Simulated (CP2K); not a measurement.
# GeH2O2F (SMILES [OH][Ge]([OH])[F]) at GFN2-xTB

Aim: the vertical electron affinity of GeH2O2F at GFN2-xTB, from 2 runs. 

The results are computed with CP2K 2026.2.

2 further runs of the same task are left out: 1 that didn't finish, 1 set aside as unsound or not needed.

### Step 1. The molecule

GeH2O2F has 6 atoms, charge 0, and is taken as a doublet. SMILES: `[OH][Ge]([OH])[F]`. The shape comes from GFN2-xTB, which is rough for such elements, and wasn't checked as a minimum. This is one conformer, not always the lowest.

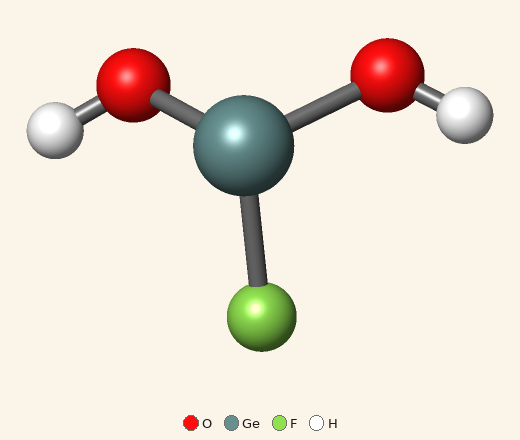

The structure, seen from a chosen angle (oxygen red, germanium teal, fluorine green, hydrogen white).

### Step 2. A single-point energy at GFN2-xTB

The input, qs.inp:

```
&GLOBAL
 PROJECT qs
 RUN_TYPE ENERGY
 PRINT_LEVEL MEDIUM
&END GLOBAL
&FORCE_EVAL
 METHOD QS
 &DFT
  MULTIPLICITY 2
  UNRESTRICTED_KOHN_SHAM T
  &QS
   METHOD XTB
   EPS_DEFAULT 1.0E-10
   &XTB
    GFN_TYPE TBLITE
    &TBLITE
     METHOD GFN2
    &END TBLITE
    CHECK_ATOMIC_CHARGES F
   &END XTB
  &END QS
  &POISSON
   PERIODIC NONE
   POISSON_SOLVER ANALYTIC
  &END POISSON
  &SCF
   SCF_GUESS ATOMIC
   EPS_SCF 1.0E-07
   MAX_SCF 150
   ADDED_MOS 2
   &DIAGONALIZATION
    ALGORITHM STANDARD
   &END DIAGONALIZATION
   &MIXING
    METHOD DIRECT_P_MIXING
    ALPHA 0.4
   &END MIXING
  &END SCF
  &PRINT
   &MOMENTS
    PERIODIC F
    REFERENCE COM
    MAX_MOMENT 1
   &END MOMENTS
   &MO ON
    ENERGIES T
    OCCUPATION_NUMBERS T
    NDIGITS 6
    &EACH
     QS_SCF 0
    &END EACH
    ADD_LAST NUMERIC
   &END MO
   &HIRSHFELD OFF
   &END HIRSHFELD
  &END PRINT
 &END DFT
 &SUBSYS
  &CELL
   ABC 11 10.9 10.3
   PERIODIC NONE
  &END CELL
  &COORD
   O     -0.629070     1.334720    -0.481300
   Ge     0.291650    -0.172760    -0.541150
   O      1.204430    -0.113740     0.971720
   F     -1.004350    -1.494330    -0.223710
   H     -1.413280     1.388370    -1.027980
   H      1.550620    -0.942270     1.302430
  &END COORD
  &TOPOLOGY
   &CENTER_COORDINATES
   &END CENTER_COORDINATES
  &END TOPOLOGY
 &END SUBSYS
&END FORCE_EVAL
```

Launch:

```
$ OMP_NUM_THREADS=1 cp2k.psmp -i qs.inp -o qs.out
```

Output:

```text
CP2K| version string:                                       CP2K version 2026.2
[...]
 GLOBAL| Method name                                                        CP2K
[...]
 GLOBAL| Run type                                                         ENERGY
[...]
                             - Atoms:                                          6
[...]
                             - Spherical basis functions:                     23
[...]
 Number of electrons:                                                         13
[...]
  *** SCF run converged in    21 steps ***
[...]
  Fermi energy:                                                -0.40192623880465
[...]
 TB_DIPOLE| Moment [Debye]          1.13225794       0.03884914      -1.38643145
 TB_DIPOLE| Derivative [a.u.]       0.00000000       0.00000000       0.00000000
[...]
 ENERGY| Total FORCE_EVAL ( QS ) energy [hartree]            -15.886287205990651
[...]
```

Wall time 0.32 s (1 thread of Arm Neoverse V1, shared host).

### Step 3. The singlet anion at the same level

The input, job.inp:

```
&global
  project_name job
  run_type ENERGY
  print_level MEDIUM
&end

&force_eval
  method Quickstep
  &dft
    charge -1
    &qs
      method XTB
      eps_default 1.0E-10
      &xtb
        gfn_type TBLITE
        &tblite
          method GFN2
        &end
        check_atomic_charges F
      &end
    &end
    &poisson
      periodic NONE
      poisson_solver ANALYTIC
    &end
    &scf
      scf_guess ATOMIC
      eps_scf 1.0E-07
      max_scf 150
      added_mos 4
      &diagonalization
        algorithm STANDARD
      &end
      &mixing
        method DIRECT_P_MIXING
        alpha 0.4
      &end
      &smear ON
        method FERMI_DIRAC
        electronic_temperature [K] 300
      &end
    &end
    &print
      &moments
        periodic F
        reference COM
        max_moment 1
      &end
      &mo ON
        energies T
        occupation_numbers T
        ndigits 6
        &each
          qs_scf 0
        &end
        add_last NUMERIC
      &end
      &hirshfeld OFF
      &end
    &end
  &end
  &subsys
    &cell
      abc 11 10.9 10.3
      periodic NONE
    &end
    &coord
      O     -0.629070     1.334720    -0.481300
      Ge     0.291650    -0.172760    -0.541150
      O      1.204430    -0.113740     0.971720
      F     -1.004350    -1.494330    -0.223710
      H     -1.413280     1.388370    -1.027980
      H      1.550620    -0.942270     1.302430
    &end
    &topology
      &center_coordinates
      &end
    &end
  &end
&end
```

Launch:

```
$ OMP_NUM_THREADS=1 cp2k.psmp job.inp > job.out
```

Output:

```text
CP2K| version string:                                       CP2K version 2026.2
[...]
 GLOBAL| Method name                                                        CP2K
[...]
 GLOBAL| Run type                                                         ENERGY
[...]
                             - Atoms:                                          6
[...]
                             - Spherical basis functions:                     23
[...]
 Number of electrons:                                                         26
[...]
  *** SCF run converged in    13 steps ***
[...]
  Fermi energy:                                                 0.11854338896413
[...]
 TB_DIPOLE| Moment [Debye]          1.82140292      -0.43336281      -2.73107835
 TB_DIPOLE| Derivative [a.u.]       0.00000000       0.00000000       0.00000000
[...]
 ENERGY| Total FORCE_EVAL ( QS ) energy [hartree]            -16.145999521486704
[...]
```

It took 0.26 s on 1 thread of Arm Neoverse V1, shared host.

### Step 4. Results

At GFN2-xTB:

| quantity | value |
| --- | --- |
| doublet GeH2O2F: total energy | -15.88629 Eh |
| doublet GeH2O2F: dipole moment (from atomic charges alone) | 1.79 D |
| doublet GeH2O2F: HOMO energy (highest over α and β) | -11.09 eV |
| doublet GeH2O2F: LUMO energy (lowest over α and β) | -10.78 eV |
| singlet anion: total energy | -16.14600 Eh |
| singlet anion: HOMO energy | -3.33 eV |
| singlet anion: LUMO energy | 4.12 eV |
| singlet anion: HOMO–LUMO gap | 7.45 eV |
| vertical electron affinity (to the singlet anion) | 7.067 eV |

**Reading.** At fixed nuclei the extra electron is bound by 7.07 eV (163 kcal/mol). A minimal valence basis can't be trusted even for the sign of an electron affinity. No empirical shift is applied, and without it xTB methods put this difference several eV too high. The dipole (doublet GeH2O2F) comes from point charges on the atoms alone, without atomic dipoles, so it is partial.
